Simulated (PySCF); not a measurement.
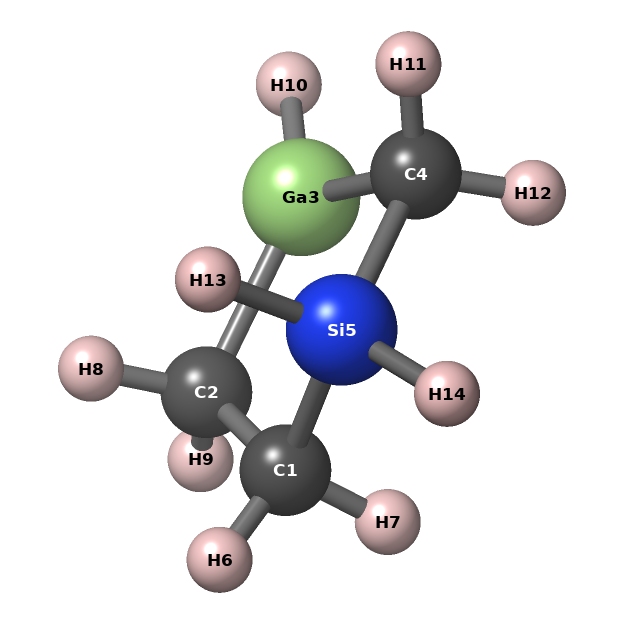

The computed structure is the end point of a PBE0-D3(BJ)/def2-SVP optimisation. No frequency run is at hand to confirm it as a minimum. Properties computed with delta-SCF UKS HF, pcX-2 on the ionised atom, pcseg-1 elsewhere, spin-free X2C (PySCF 2.14.0).

Give the core-electron binding energies (to vacuum; p and d levels without spin–orbit splitting) of C1 1s, C2 1s, C4 1s, Si5 1s, Si5 2p.

| atom | level | binding energy (eV) |
| --- | --- | --- |
| C1 | 1s | 289.6 |
| C2 | 1s | 289.4 |
| C4 | 1s | 288.9 |
| Si5 | 1s | 1846.6 |
| Si5 | 2p | 105.6 |

Run time: the PySCF run behind this (14 atoms in its input) took 37 s of wall time on one thread of Arm Neoverse V1, with a peak memory of 0.64 GiB. The host was shared, so the time is rough.
